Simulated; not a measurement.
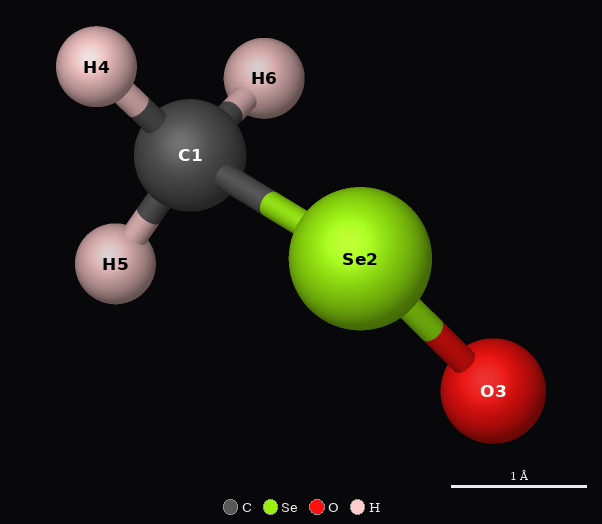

Orthographic view with a scale bar. Charge −1, singlet. The computed structure is the end point of a PBE0-D4/def2-TZVPD optimisation. No frequency run is at hand to confirm it as a minimum.

Reconstruct the coordinates (Å) as seen: x to the right, y up, z towards the viewer, origin at the mean of the atomic positions.

```xyz
6
CH3OSe
C   -0.47   0.35  -0.15
Se   0.79  -0.42   1.15
O    1.78  -1.40   0.15
H   -1.16   1.01   0.38
H   -1.02  -0.46  -0.64
H    0.08   0.92  -0.90
```

The PBE0-D4/def2-TZVPD relaxation behind this (6 atoms in its input) took 14 s on 2 threads of Intel Xeon 6975P-C. The host was shared, and the program was a development build.
